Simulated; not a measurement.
Single-point calculation of ThRh3

The run: single-point calculation of ThRh3 (4 atoms in the cell). Method and program: DFT, r2SCAN, plane waves, PAW.

The structure was built on a prototype by a generator; it need not be a known phase.

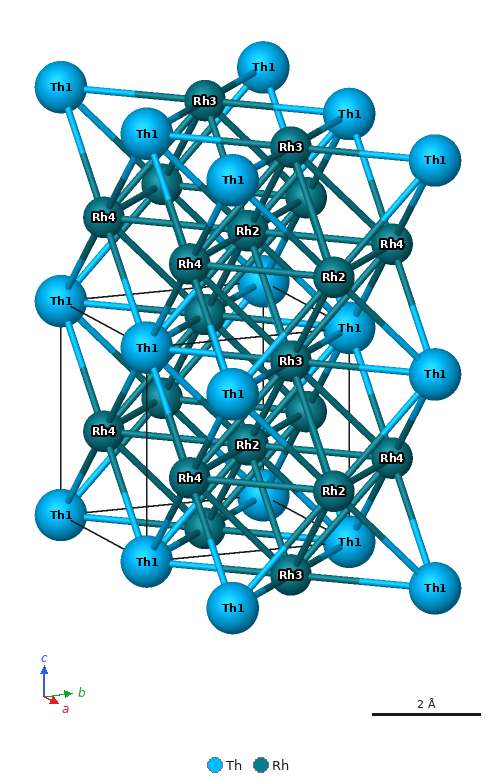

Fig. 1: The structure as given in the input (ball-and-stick view of the cell of the calculation, repeated 2 × 1 × 2, seen slightly off an axis; atoms are numbered from 1 in the order of the input).

## Input file
```yaml
crystal:
  lattice:
    - [4.1031762344, 0.0, 0.0]
    - [0.0, 4.1031762344, 0.0]
    - [0.0, 0.0, 4.1031762344]
  atoms:
    - { symbol: Th, position: [0.0, 0.0, 0.0] }
    - { symbol: Rh, position: [0.0, 0.5, 0.5] }
    - { symbol: Rh, position: [0.5, 0.5, 0.0] }
    - { symbol: Rh, position: [0.5, 0.0, 0.5] }
basis:
  ecutwfc: 500
  ecutrho_ratio: 4
kpoints:
  mp_grid: { grid: [8, 8, 8] }
hamiltonian:
  xc: r2scan
scf:
  max_iter: 100
output:
  forces: true
  stress: true
```

Machine: 4 threads of Arm Neoverse V1, 24 GiB of memory available, shared host.

Launched with:
```bash
dft run input.yaml --threads 4 --pin off --max-ram 8192MiB --backend cpu --events-out ev --progress --plain --runs-dir out
```

## What the program printed
```
Error: YAML parse error: `scf.occupations.method` is required: fixed only where the cell keeps a band gap throughout the run, explicit beside scf.occupations.values (under evaluate: without them), else a smearing such as fermi_dirac (scf.occupations.width is optional; its entry in the input reference gives the default)
```

## Outcome

```json
{"quantity": "outcome", "value": "refused by the program"}
{"quantity": "space group (tolerance 0.01 Å)", "value": "Pm-3m (221)"}
```

## Diagnosis

The input was spoiled on purpose: no occupation method (`scf.occupations`). The program refused the input: “YAML parse error: `scf.occupations.method` is required: fixed only where the cell keeps a band gap throughout the run, explicit beside scf.occupations.values (under evaluate: without them), else a smearing such as fermi_dirac (scf.occupations.width is optional; its entry in the input reference gives the default)”

Time and hardware: the run behind this (4 atoms in its input) lasted 0.02 s of wall time on 4 threads of Arm Neoverse V1. The machine was shared, and the program was a development build.
